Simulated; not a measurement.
# Electron bands of 2H-MoSe₂ monolayer in an electric field

2H-MoSe₂ monolayer, a = 3.282 Å in the plane. A PBE calculation by the program (a plane-wave cutoff of 420 eV and 18 × 18 × 1 k-points). The field stands at right angles to the layer. Each panel has its zero at its own valence-band top.

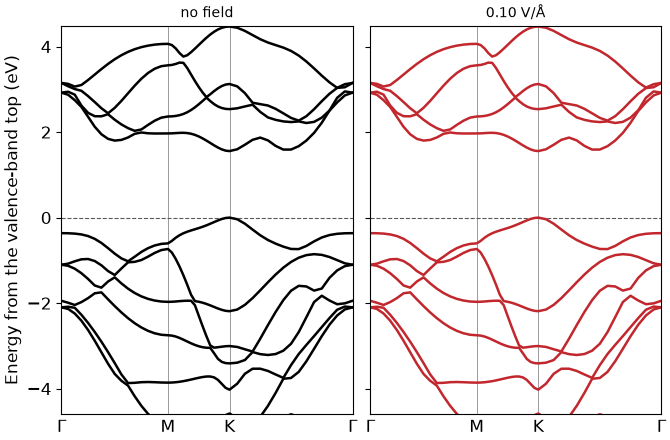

| field | gap on the path (eV) | smallest vertical gap (eV) | valence top | conduction bottom |
| --- | --- | --- | --- | --- |
| no field | 1.56 | 1.56 | K | K |
| 0.10 V/Å | 1.56 | 1.56 | K | K |

The gap on this path changes by less than 0.01 eV. PBE as a rule gives too small a gap, so the measured one is probably larger. The run leaves out spin–orbit coupling, which splits some of these bands by up to a few tenths of an eV.

Wall times of the underlying runs (PBE-D3(BJ), MoSe2, 3 atoms, k-mesh 18×18×1, cutoff 420 eV), all on 2 threads of Intel Xeon Platinum 8488C (Sapphire Rapids), shared host:

| run | wall time |
| --- | --- |
| SCF, bands and DOS | 14 s |
| SCF and bands | 15 s |
